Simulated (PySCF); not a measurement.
# C₇H₉O (doublet): what the fields show

```yaml
atoms:
  - { symbol: C, position_ang: [-0.6115, -2.2222, -0.6560] }
  - { symbol: C, position_ang: [-0.6910, -0.9394, 0.0485] }
  - { symbol: C, position_ang: [0.6182, -0.3304, 0.2579] }
  - { symbol: C, position_ang: [1.6951, 0.1826, 0.3810] }
  - { symbol: C, position_ang: [2.9960, 0.7869, 0.5645] }
  - { symbol: C, position_ang: [-1.4463, 0.1700, -0.7507] }
  - { symbol: C, position_ang: [-2.0207, 1.2390, 0.1406] }
  - { symbol: O, position_ang: [-1.5344, 0.1767, -1.9442] }
  - { symbol: H, position_ang: [0.1074, -2.3614, -1.4388] }
  - { symbol: H, position_ang: [-1.3959, -2.9437, -0.5373] }
  - { symbol: H, position_ang: [-1.2048, -1.0501, 1.0105] }
  - { symbol: H, position_ang: [3.6900, 0.4066, -0.1842] }
  - { symbol: H, position_ang: [3.3827, 0.5535, 1.5562] }
  - { symbol: H, position_ang: [2.9206, 1.8689, 0.4589] }
  - { symbol: H, position_ang: [-2.9123, 0.8473, 0.6282] }
  - { symbol: H, position_ang: [-1.3031, 1.5206, 0.9073] }
  - { symbol: H, position_ang: [-2.2970, 2.1073, -0.4522] }
```

Geometry: GFN2-xTB.

These are results of UKS B3LYP, pcH-1 on C H O, non-relativistic, mean-field spin-orbit, GIAO in PySCF, not measurements.

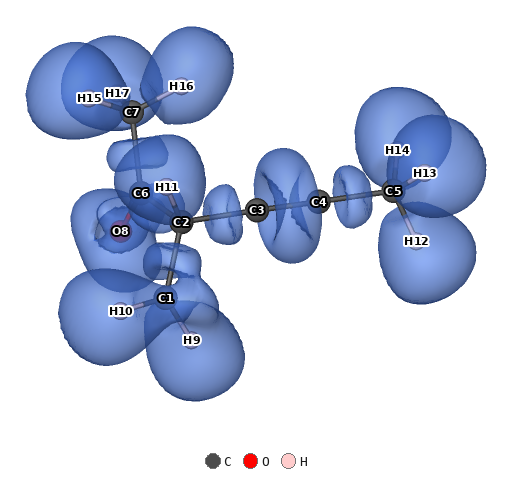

Figure 1. Isosurface of the electron localisation function at 0.75 (blue), seen at a tilt. Core shells and regions of very low density are left out.

Q: Identify the bonds, lone pairs and shells in this picture.

A: At this value the surface marks out five regions between bonded C–C atoms (shared pairs), seven regions around hydrogen nuclei, one region on O in which the atom's valence shell and bonds are merged and one joined region spread over several atoms (C, H), in which their bonds and any lone pairs are merged. Profiles from the grid: C–O (1.20 Å): the ELF peaks at about 0.85 between the atoms: a short, multiple covalent bond. C–C (1.20 Å): the ELF peaks at about 0.85 between the atoms (a short, multiple covalent bond).

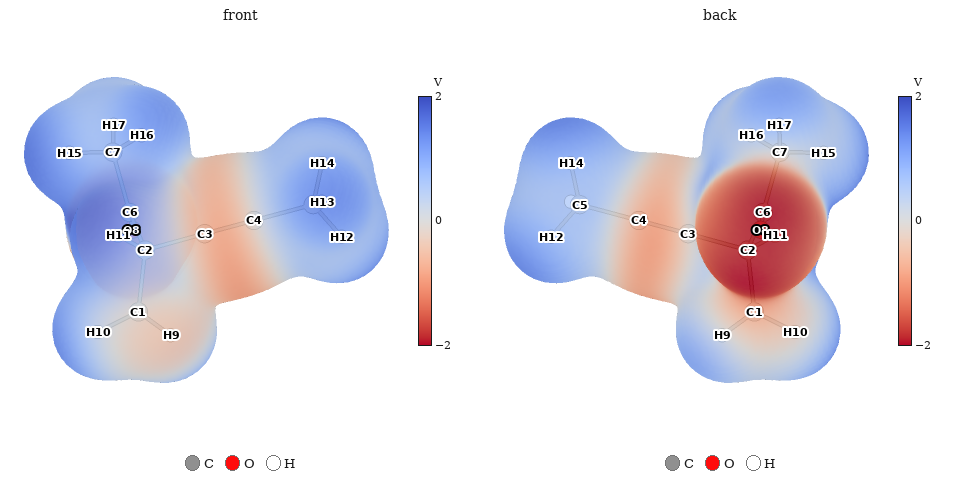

Figure 2. The electrostatic potential painted on the density surface at 0.004 e/bohr³, seen from the front and from behind; red is negative and blue positive.

Q: Describe the electrostatic potential map.

A: The most negative region (about −1.9 V) lies over O8, the most positive (about +1.6 V) over the π face of C6. O8 is a likely acceptor of a hydrogen bond.

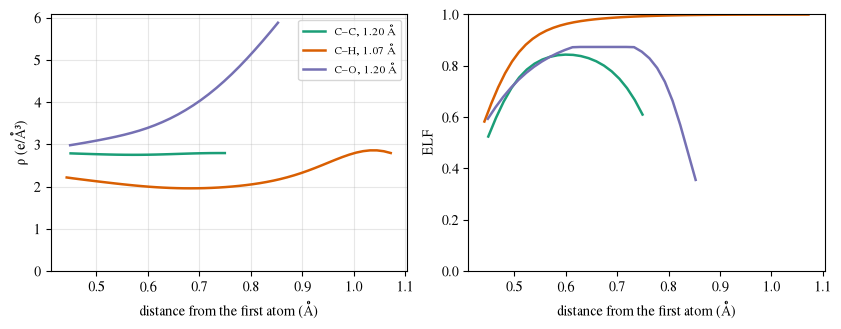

Figure 3. Electron density and ELF along straight lines between neighbouring atoms. The curves leave out the atomic cores.

Q: What can be read from the curves?

A: C–C (1.20 Å): the density is about 2.8 e/Å³ at the midpoint; the ELF peaks at about 0.85 between the atoms: a short, multiple covalent bond.
C–H (1.07 Å): ρ at the midpoint is about 2.1 e/Å³; the ELF climbs to about 1 towards the hydrogen, as it does in any bond to H: an ordinary covalent bond to hydrogen.
C–O (1.20 Å): ρ at the midpoint is about 3.4 e/Å³; the ELF peaks at about 0.85 between the atoms (a multiple bond).

Timing: the PySCF run behind this (17 atoms in its input) took 81 s of wall time on one thread of Arm Neoverse V1, with a peak memory of 0.97 GiB. The host was shared, so the time is rough.
